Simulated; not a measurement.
# A breaking trace: apex to apex contact, between Al (111) faces with pyramids, part 5 of 7

Wanted: the geometry, energy and conductance at each step of a pull.

DFT PBE, plane waves, PAW; relaxation of a junction, electrodes held but for their tips (the session's first sound run).

So far, conductance of the junction (G₀): step 3 (transmission, displacement 0 Å) 0.969; step 5 (displacement 0.3 Å) 1.03; step 7 (displacement 0.6 Å) 0.990; step 9 (displacement 0.9 Å) 0.826.

## 11. Transmission between the leads, displacement 1.2 Å

This step: DFT PBE, plane waves, PAW; transmission of a junction between electrodes.

The transmission is computed for this geometry in the same way.

The input, input.yaml:

```yaml
crystal:
  lattice:
    - [8.570134188, 0.0, 0.0]
    - [4.285067094, 7.4219539206, 0.0]
    - [0.0, 0.0, 24.4369467319]
  atoms:
    - { symbol: Al, position: [0.722222222, 0.722222222, -2.0e-10] }
    - { symbol: Al, position: [0.722222222, 0.055555556, -2.0e-10] }
    - { symbol: Al, position: [0.722222222, 0.388888889, -2.0e-10] }
    - { symbol: Al, position: [0.055555556, 0.722222222, -2.0e-10] }
    - { symbol: Al, position: [0.0555555557, 0.0555555557, -2.0e-10] }
    - { symbol: Al, position: [0.0555555557, 0.3888888887, -2.0e-10] }
    - { symbol: Al, position: [0.388888889, 0.722222222, -2.0e-10] }
    - { symbol: Al, position: [0.3888888887, 0.0555555557, -2.0e-10] }
    - { symbol: Al, position: [0.388888889, 0.388888889, -2.0e-10] }
    - { symbol: Al, position: [0.8333333333, 0.8333333333, 0.0954495303] }
    - { symbol: Al, position: [0.833333333, 0.166666667, 0.0954495303] }
    - { symbol: Al, position: [0.833333333, 0.5, 0.0954495303] }
    - { symbol: Al, position: [0.166666667, 0.833333333, 0.0954495303] }
    - { symbol: Al, position: [0.1666666667, 0.1666666667, 0.0954495303] }
    - { symbol: Al, position: [0.166666667, 0.5, 0.0954495303] }
    - { symbol: Al, position: [0.5, 0.833333333, 0.0954495303] }
    - { symbol: Al, position: [0.5, 0.166666667, 0.0954495303] }
    - { symbol: Al, position: [0.5, 0.5, 0.0954495303] }
    - { symbol: Al, position: [0.9444444443, 0.9444444443, 0.1908990608] }
    - { symbol: Al, position: [0.944444444, 0.277777778, 0.1908990608] }
    - { symbol: Al, position: [0.9444444443, 0.6111111113, 0.1908990608] }
    - { symbol: Al, position: [0.277777778, 0.944444444, 0.1908990608] }
    - { symbol: Al, position: [0.277777778, 0.277777778, 0.1908990608] }
    - { symbol: Al, position: [0.277777778, 0.611111111, 0.1908990608] }
    - { symbol: Al, position: [0.6111111113, 0.9444444443, 0.1908990608] }
    - { symbol: Al, position: [0.611111111, 0.277777778, 0.1908990608] }
    - { symbol: Al, position: [0.611111111, 0.611111111, 0.1908990608] }
    - { symbol: Al, position: [0.3874013959, 0.3874013959, 0.2790793405] }
    - { symbol: Al, position: [0.7251972082, 0.3874013959, 0.2790793405] }
    - { symbol: Al, position: [0.3874013959, 0.7251972082, 0.2790793405] }
    - { symbol: Al, position: [0.5, 0.5, 0.3637896513] }
    - { symbol: Al, position: [0.5, 0.5, 0.5407608183] }
    - { symbol: Al, position: [0.6125986041, 0.6125986041, 0.6254711291] }
    - { symbol: Al, position: [0.2748027918, 0.6125986041, 0.6254711291] }
    - { symbol: Al, position: [0.6125986041, 0.2748027918, 0.6254711291] }
    - { symbol: Al, position: [0.388888889, 0.388888889, 0.7136514088] }
    - { symbol: Al, position: [0.388888889, 0.722222222, 0.7136514088] }
    - { symbol: Al, position: [0.3888888887, 0.0555555557, 0.7136514088] }
    - { symbol: Al, position: [0.722222222, 0.388888889, 0.7136514088] }
    - { symbol: Al, position: [0.722222222, 0.722222222, 0.7136514088] }
    - { symbol: Al, position: [0.722222222, 0.055555556, 0.7136514088] }
    - { symbol: Al, position: [0.0555555557, 0.3888888887, 0.7136514088] }
    - { symbol: Al, position: [0.055555556, 0.722222222, 0.7136514088] }
    - { symbol: Al, position: [0.0555555557, 0.0555555557, 0.7136514088] }
    - { symbol: Al, position: [0.5, 0.5, 0.8091009393] }
    - { symbol: Al, position: [0.5, 0.833333333, 0.8091009393] }
    - { symbol: Al, position: [0.5, 0.166666667, 0.8091009393] }
    - { symbol: Al, position: [0.833333333, 0.5, 0.8091009393] }
    - { symbol: Al, position: [0.8333333333, 0.8333333333, 0.8091009393] }
    - { symbol: Al, position: [0.833333333, 0.166666667, 0.8091009393] }
    - { symbol: Al, position: [0.166666667, 0.5, 0.8091009393] }
    - { symbol: Al, position: [0.166666667, 0.833333333, 0.8091009393] }
    - { symbol: Al, position: [0.1666666667, 0.1666666667, 0.8091009393] }
    - { symbol: Al, position: [0.611111111, 0.611111111, 0.9045504698] }
    - { symbol: Al, position: [0.6111111113, 0.9444444443, 0.9045504698] }
    - { symbol: Al, position: [0.611111111, 0.277777778, 0.9045504698] }
    - { symbol: Al, position: [0.9444444443, 0.6111111113, 0.9045504698] }
    - { symbol: Al, position: [0.9444444443, 0.9444444443, 0.9045504698] }
    - { symbol: Al, position: [0.944444444, 0.277777778, 0.9045504698] }
    - { symbol: Al, position: [0.277777778, 0.611111111, 0.9045504698] }
    - { symbol: Al, position: [0.277777778, 0.944444444, 0.9045504698] }
    - { symbol: Al, position: [0.277777778, 0.277777778, 0.9045504698] }
kpoints:
  mp_grid: { grid: [4, 4, 1] }
scf:
  occupations: { method: fermi_dirac, width: 0.1 }
hamiltonian:
  xc: pbe
output:
  transmission:
    leads: [[53, 0]]
    e_range: [-0.42, 0.42]
    de: 0.035
    kmesh: [4, 4]
  write_potential: true
  write_density: true
  volumetric_format: npy
```

The run is started by

```sh
dft run input.yaml --threads 16 --pin off --max-ram 61440MiB --backend cuda --events-out ev --progress --plain --runs-dir out --max-vram 78GiB
```

Numbers of over 12 decimals in the logs are rounded to 6 here.

Output:

```text
[...]
Crystal: 62 atoms, lattice volume = 1554.364 Å³
Basis set: ecut = 420 eV, 30435 PW (Γ)
Bands: 155, of which v1, the nominal top of the filled ones, is band 93 counted from 1 (92 counted from 0)
Symmetry: 12 space group operations
[...]
k-points: 4 of 16
[...]
SCF converged after 7 iterations
[...]
--- Transmission ---
  basis      : 559 plane waves across, 31 finite elements along
  points     : 4, standing for a mesh of 4 x 4
  on the GPU : 4 of these points
[...]
filled         : 13.6 meV over the level at which it is neutral
    channels       : 1.206250e1 a spin
[...]
junction   : crystal 0 to crystal 0, -0.47 to 21.64 Å
    transmission   : 6.077662e-1 a spin
[...]
resistance     : 1.2789e-2 Ω µm² beyond half of each lead's own
```

Elapsed: 39 s, on 1 × NVIDIA GB200 with 16 threads of Arm Neoverse V2, shared host; peak memory 4.6 GiB; 5.4 min of CPU time.

The conductance is 0.609 G₀. The conductance is 0.74 times that of the last run that gave one. The lead's Hamiltonian steps by 29.6 meV, which the program calls too much for a lead. The largest term of the program's error estimate is 34 %, from the k-mesh.

## 12. Relaxing the junction, displacement 1.5 Å

This step: DFT PBE, plane waves, PAW; relaxation of a junction, electrodes held but for their tips.

The electrodes are moved to a displacement of 1.5 Å, starting from the last relaxed geometry, with the added length put in thirds behind each tip atom and into one gap between the tips; the free atoms then relax.

The cell differs from the one that the last finished run ended in (c 24.437 → 24.737 Å).

The input, input.yaml:

```yaml
crystal:
  lattice:
    - [8.570134188, 0.0, 0.0]
    - [4.285067094, 7.4219539206, 0.0]
    - [0.0, 0.0, 24.7369467319]
  atoms:
    - { symbol: Al, position: [0.722222222, 0.722222222, 0.0] }
    - { symbol: Al, position: [0.722222222, 0.055555556, 0.0] }
    - { symbol: Al, position: [0.722222222, 0.388888889, 0.0] }
    - { symbol: Al, position: [0.055555556, 0.722222222, 0.0] }
    - { symbol: Al, position: [0.055555556, 0.055555556, 0.0] }
    - { symbol: Al, position: [0.055555556, 0.388888889, 0.0] }
    - { symbol: Al, position: [0.388888889, 0.722222222, 0.0] }
    - { symbol: Al, position: [0.388888889, 0.055555556, 0.0] }
    - { symbol: Al, position: [0.388888889, 0.388888889, 0.0] }
    - { symbol: Al, position: [0.833333333, 0.833333333, 0.094291956] }
    - { symbol: Al, position: [0.833333333, 0.166666667, 0.094291956] }
    - { symbol: Al, position: [0.833333333, 0.5, 0.094291956] }
    - { symbol: Al, position: [0.166666667, 0.833333333, 0.094291956] }
    - { symbol: Al, position: [0.166666667, 0.166666667, 0.094291956] }
    - { symbol: Al, position: [0.166666667, 0.5, 0.094291956] }
    - { symbol: Al, position: [0.5, 0.833333333, 0.094291956] }
    - { symbol: Al, position: [0.5, 0.166666667, 0.094291956] }
    - { symbol: Al, position: [0.5, 0.5, 0.094291956] }
    - { symbol: Al, position: [0.944444444, 0.944444444, 0.188583912] }
    - { symbol: Al, position: [0.944444444, 0.277777778, 0.188583912] }
    - { symbol: Al, position: [0.944444444, 0.611111111, 0.188583912] }
    - { symbol: Al, position: [0.277777778, 0.944444444, 0.188583912] }
    - { symbol: Al, position: [0.277777778, 0.277777778, 0.188583912] }
    - { symbol: Al, position: [0.277777778, 0.611111111, 0.188583912] }
    - { symbol: Al, position: [0.611111111, 0.944444444, 0.188583912] }
    - { symbol: Al, position: [0.611111111, 0.277777778, 0.188583912] }
    - { symbol: Al, position: [0.611111111, 0.611111111, 0.188583912] }
    - { symbol: Al, position: [0.387401396, 0.387401396, 0.275694776] }
    - { symbol: Al, position: [0.725197208, 0.387401396, 0.275694776] }
    - { symbol: Al, position: [0.387401396, 0.725197208, 0.275694776] }
    - { symbol: Al, position: [0.5, 0.5, 0.363420289] }
    - { symbol: Al, position: [0.5, 0.5, 0.542287755] }
    - { symbol: Al, position: [0.612598604, 0.612598604, 0.630013269] }
    - { symbol: Al, position: [0.274802792, 0.612598604, 0.630013269] }
    - { symbol: Al, position: [0.612598604, 0.274802792, 0.630013269] }
    - { symbol: Al, position: [0.388888889, 0.388888889, 0.717124132] }
    - { symbol: Al, position: [0.388888889, 0.722222222, 0.717124132] }
    - { symbol: Al, position: [0.388888889, 0.055555556, 0.717124132] }
    - { symbol: Al, position: [0.722222222, 0.388888889, 0.717124132] }
    - { symbol: Al, position: [0.722222222, 0.722222222, 0.717124132] }
    - { symbol: Al, position: [0.722222222, 0.055555556, 0.717124132] }
    - { symbol: Al, position: [0.055555556, 0.388888889, 0.717124132] }
    - { symbol: Al, position: [0.055555556, 0.722222222, 0.717124132] }
    - { symbol: Al, position: [0.055555556, 0.055555556, 0.717124132] }
    - { symbol: Al, position: [0.5, 0.5, 0.811416088] }
    - { symbol: Al, position: [0.5, 0.833333333, 0.811416088] }
    - { symbol: Al, position: [0.5, 0.166666667, 0.811416088] }
    - { symbol: Al, position: [0.833333333, 0.5, 0.811416088] }
    - { symbol: Al, position: [0.833333333, 0.833333333, 0.811416088] }
    - { symbol: Al, position: [0.833333333, 0.166666667, 0.811416088] }
    - { symbol: Al, position: [0.166666667, 0.5, 0.811416088] }
    - { symbol: Al, position: [0.166666667, 0.833333333, 0.811416088] }
    - { symbol: Al, position: [0.166666667, 0.166666667, 0.811416088] }
    - { symbol: Al, position: [0.611111111, 0.611111111, 0.905708044] }
    - { symbol: Al, position: [0.611111111, 0.944444444, 0.905708044] }
    - { symbol: Al, position: [0.611111111, 0.277777778, 0.905708044] }
    - { symbol: Al, position: [0.944444444, 0.611111111, 0.905708044] }
    - { symbol: Al, position: [0.944444444, 0.944444444, 0.905708044] }
    - { symbol: Al, position: [0.944444444, 0.277777778, 0.905708044] }
    - { symbol: Al, position: [0.277777778, 0.611111111, 0.905708044] }
    - { symbol: Al, position: [0.277777778, 0.944444444, 0.905708044] }
    - { symbol: Al, position: [0.277777778, 0.277777778, 0.905708044] }
kpoints:
  mp_grid: { grid: [2, 2, 1] }
scf:
  occupations: { method: fermi_dirac, width: 0.1 }
hamiltonian:
  xc: pbe
relax:
  constraints:
    - { sites: [0, 1, 2, 3, 4, 5, 6, 7, 8, 9, 10, 11, 12, 13, 14, 15, 16, 17, 18, 19, 20, 21, 22, 23, 24, 25, 26, 35, 36, 37, 38, 39, 40, 41, 42, 43, 44, 45, 46, 47, 48, 49, 50, 51, 52, 53, 54, 55, 56, 57, 58, 59, 60, 61] }
  f_tol: 0.05
  max_steps: 45
```

Output:

```text
[...]
Crystal: 62 atoms, lattice volume = 1573.446 Å³
Basis set: ecut = 420 eV, 30809 PW (Γ), exchange–correlation on 120×120×360 points (8 copies of the dense FFT grid, shifted against one another)
Bands: 155, of which v1, the nominal top of the filled ones, is band 93 counted from 1 (92 counted from 0)
Symmetry: 12 space group operations
[...]
k-points: 2 of 4
[...]
- { symbol: Al, position: [0.388889, 0.722222, 4.838707626779593e-11] }
    - { symbol: Al, position: [0.388889, 0.055556, 4.838707626779593e-11] }
    - { symbol: Al, position: [0.388888889, 0.388889, 4.838707626779593e-11] }
    - { symbol: Al, position: [0.833333, 0.833333, 0.094292] }
    - { symbol: Al, position: [0.833333, 0.166667, 0.094292] }
[...]
- { symbol: Al, position: [0.944444, 0.277777778, 0.905708] }
    - { symbol: Al, position: [0.277778, 0.611111111, 0.905708] }
    - { symbol: Al, position: [0.277778, 0.944444, 0.905708] }
    - { symbol: Al, position: [0.277778, 0.277777778, 0.905708] }
[key lines of the parts left out:]
SCF converged after 6 iterations
```

Run time: 1.7 s. Hardware: 1 × NVIDIA GB200 with 16 threads; peak memory 1.3 GiB.

The largest force component on a free atom ends at 0.018 eV/Å, under the limit of 0.05. The apex atoms end 4.63 Å apart.

## 13. Transmission, displacement 1.5 Å

This step: DFT PBE, plane waves, PAW; transmission of a junction between electrodes.

The transmission is computed for this geometry in the same way.

The input, input.yaml:

```yaml
crystal:
  lattice:
    - [8.570134188, 0.0, 0.0]
    - [4.285067094, 7.4219539206, 0.0]
    - [0.0, 0.0, 24.7369467319]
  atoms:
    - { symbol: Al, position: [0.722222222, 0.722222222, 0.0] }
    - { symbol: Al, position: [0.722222222, 0.055555556, 0.0] }
    - { symbol: Al, position: [0.722222222, 0.388888889, 0.0] }
    - { symbol: Al, position: [0.055555556, 0.722222222, 0.0] }
    - { symbol: Al, position: [0.0555555557, 0.0555555557, 0.0] }
    - { symbol: Al, position: [0.0555555557, 0.3888888887, 0.0] }
    - { symbol: Al, position: [0.388888889, 0.722222222, 0.0] }
    - { symbol: Al, position: [0.3888888887, 0.0555555557, 0.0] }
    - { symbol: Al, position: [0.388888889, 0.388888889, 0.0] }
    - { symbol: Al, position: [0.8333333333, 0.8333333333, 0.094291956] }
    - { symbol: Al, position: [0.833333333, 0.166666667, 0.094291956] }
    - { symbol: Al, position: [0.833333333, 0.5, 0.094291956] }
    - { symbol: Al, position: [0.166666667, 0.833333333, 0.094291956] }
    - { symbol: Al, position: [0.1666666667, 0.1666666667, 0.094291956] }
    - { symbol: Al, position: [0.166666667, 0.5, 0.094291956] }
    - { symbol: Al, position: [0.5, 0.833333333, 0.094291956] }
    - { symbol: Al, position: [0.5, 0.166666667, 0.094291956] }
    - { symbol: Al, position: [0.5, 0.5, 0.094291956] }
    - { symbol: Al, position: [0.9444444443, 0.9444444443, 0.188583912] }
    - { symbol: Al, position: [0.944444444, 0.277777778, 0.188583912] }
    - { symbol: Al, position: [0.9444444443, 0.6111111113, 0.188583912] }
    - { symbol: Al, position: [0.277777778, 0.944444444, 0.188583912] }
    - { symbol: Al, position: [0.277777778, 0.277777778, 0.188583912] }
    - { symbol: Al, position: [0.277777778, 0.611111111, 0.188583912] }
    - { symbol: Al, position: [0.6111111113, 0.9444444443, 0.188583912] }
    - { symbol: Al, position: [0.611111111, 0.277777778, 0.188583912] }
    - { symbol: Al, position: [0.611111111, 0.611111111, 0.188583912] }
    - { symbol: Al, position: [0.3874647367, 0.3874647367, 0.2755958302] }
    - { symbol: Al, position: [0.7250705266, 0.3874647367, 0.2755958302] }
    - { symbol: Al, position: [0.3874647367, 0.7250705266, 0.2755958302] }
    - { symbol: Al, position: [0.5, 0.5, 0.3592439851] }
    - { symbol: Al, position: [0.5, 0.5, 0.546464059] }
    - { symbol: Al, position: [0.6125352633, 0.6125352633, 0.6301122139] }
    - { symbol: Al, position: [0.2749294734, 0.6125352633, 0.6301122139] }
    - { symbol: Al, position: [0.6125352633, 0.2749294734, 0.6301122139] }
    - { symbol: Al, position: [0.388888889, 0.388888889, 0.717124132] }
    - { symbol: Al, position: [0.388888889, 0.722222222, 0.717124132] }
    - { symbol: Al, position: [0.3888888887, 0.0555555557, 0.717124132] }
    - { symbol: Al, position: [0.722222222, 0.388888889, 0.717124132] }
    - { symbol: Al, position: [0.722222222, 0.722222222, 0.717124132] }
    - { symbol: Al, position: [0.722222222, 0.055555556, 0.717124132] }
    - { symbol: Al, position: [0.0555555557, 0.3888888887, 0.717124132] }
    - { symbol: Al, position: [0.055555556, 0.722222222, 0.717124132] }
    - { symbol: Al, position: [0.0555555557, 0.0555555557, 0.717124132] }
    - { symbol: Al, position: [0.5, 0.5, 0.811416088] }
    - { symbol: Al, position: [0.5, 0.833333333, 0.811416088] }
    - { symbol: Al, position: [0.5, 0.166666667, 0.811416088] }
    - { symbol: Al, position: [0.833333333, 0.5, 0.811416088] }
    - { symbol: Al, position: [0.8333333333, 0.8333333333, 0.811416088] }
    - { symbol: Al, position: [0.833333333, 0.166666667, 0.811416088] }
    - { symbol: Al, position: [0.166666667, 0.5, 0.811416088] }
    - { symbol: Al, position: [0.166666667, 0.833333333, 0.811416088] }
    - { symbol: Al, position: [0.1666666667, 0.1666666667, 0.811416088] }
    - { symbol: Al, position: [0.611111111, 0.611111111, 0.905708044] }
    - { symbol: Al, position: [0.6111111113, 0.9444444443, 0.905708044] }
    - { symbol: Al, position: [0.611111111, 0.277777778, 0.905708044] }
    - { symbol: Al, position: [0.9444444443, 0.6111111113, 0.905708044] }
    - { symbol: Al, position: [0.9444444443, 0.9444444443, 0.905708044] }
    - { symbol: Al, position: [0.944444444, 0.277777778, 0.905708044] }
    - { symbol: Al, position: [0.277777778, 0.611111111, 0.905708044] }
    - { symbol: Al, position: [0.277777778, 0.944444444, 0.905708044] }
    - { symbol: Al, position: [0.277777778, 0.277777778, 0.905708044] }
kpoints:
  mp_grid: { grid: [4, 4, 1] }
scf:
  occupations: { method: fermi_dirac, width: 0.1 }
hamiltonian:
  xc: pbe
output:
  transmission:
    leads: [[53, 0]]
    e_range: [-0.42, 0.42]
    de: 0.035
    kmesh: [4, 4]
  write_potential: true
  write_density: true
  volumetric_format: npy
```

Output:

```text
[...]
Crystal: 62 atoms, lattice volume = 1573.446 Å³
Basis set: ecut = 420 eV, 30809 PW (Γ)
Bands: 155, of which v1, the nominal top of the filled ones, is band 93 counted from 1 (92 counted from 0)
Symmetry: 12 space group operations
[...]
k-points: 4 of 16
[...]
SCF converged after 7 iterations
[...]
--- Transmission ---
  basis      : 559 plane waves across, 31 finite elements along
  points     : 4, standing for a mesh of 4 x 4
  on the GPU : 4 of these points
[...]
filled         : 11.4 meV over the level at which it is neutral
    channels       : 1.168750e1 a spin
[...]
junction   : crystal 0 to crystal 0, -0.47 to 21.94 Å
    transmission   : 4.150435e-1 a spin
[...]
resistance     : 1.9502e-2 Ω µm² beyond half of each lead's own
```

Run time: 39 s. Hardware: 1 × NVIDIA GB200 with 16 threads; peak memory 4.6 GiB.

The transmission, one spin by energy, zero at the Fermi level:

| energy (eV) | transmission, one spin |
| --- | --- |
| -0.420 | 0.437 |
| -0.385 | 0.434 |
| -0.315 | 0.429 |
| -0.280 | 0.424 |
| -0.210 | 0.401 |
| -0.175 | 0.409 |
| -0.140 | 0.400 |
| -0.070 | 0.422 |
| -0.035 | 0.431 |
| 0.000 | 0.415 |
| 0.035 | 0.390 |
| 0.070 | 0.388 |
| 0.140 | 0.342 |
| 0.175 | 0.334 |
| 0.210 | 0.338 |
| 0.280 | 0.340 |
| 0.315 | 0.351 |
| 0.385 | 0.324 |
| 0.420 | 0.317 |

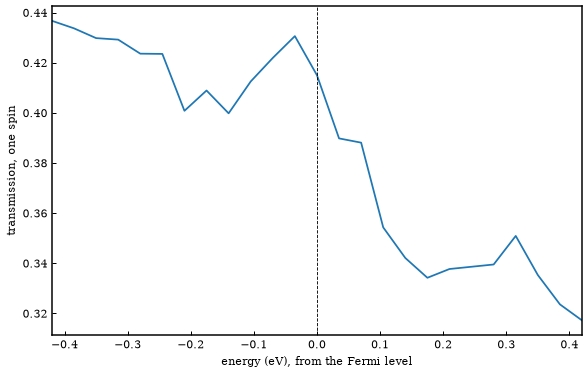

Transmission, one spin, plotted against energy.

The conductance is 0.407 G₀. The conductance is 0.67 times that of the last run that gave one. The lead's Hamiltonian steps by 27.3 meV, which the program calls too much for a lead. The largest term of the program's error estimate is 48 %, from the k-mesh.

(Continued in part 6 of 7.)

[Logs are printed without paths, hosts, clocks, repeated set-up lines and the standing remarks that a program may print on its own settings, such as how far it seeks lower states.]

[Hosts, paths, dates, database ids (printed as entryN), source tags and the programs' standing remarks are cut or masked in the printed files.]
